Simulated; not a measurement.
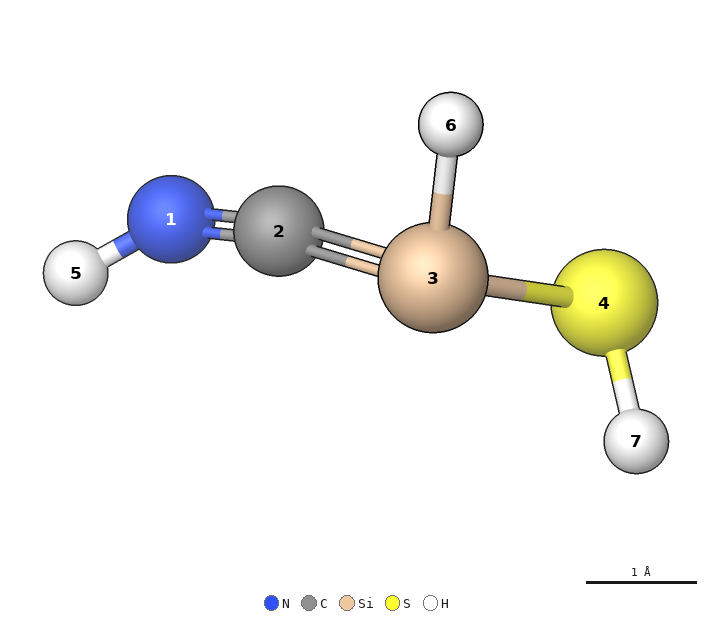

Orthographic view with a scale bar. The computed structure is the end point of a PBE0-D4/def2-TZVP optimisation. No frequency run is at hand to confirm it as a minimum.

Write Cartesian coordinates in Å in the frame of the picture: x to the right, y up, z towards the viewer, origin at the mean of the atomic positions.

```xyz
7
CH3NSSi
N   -1.89   0.44  -0.78
C   -0.91   0.33  -0.13
Si   0.50  -0.10   0.98
S    2.06  -0.33  -0.51
H   -2.76  -0.05  -0.91
H    0.66   1.30   1.51
H    2.35  -1.59  -0.16
```

Run time: the PBE-D4/def2-TZVPP run behind this (7 atoms in its input) took 2 s of wall time on 2 threads of Arm Neoverse V1. The host was shared, so the time is rough. The program was a development build.
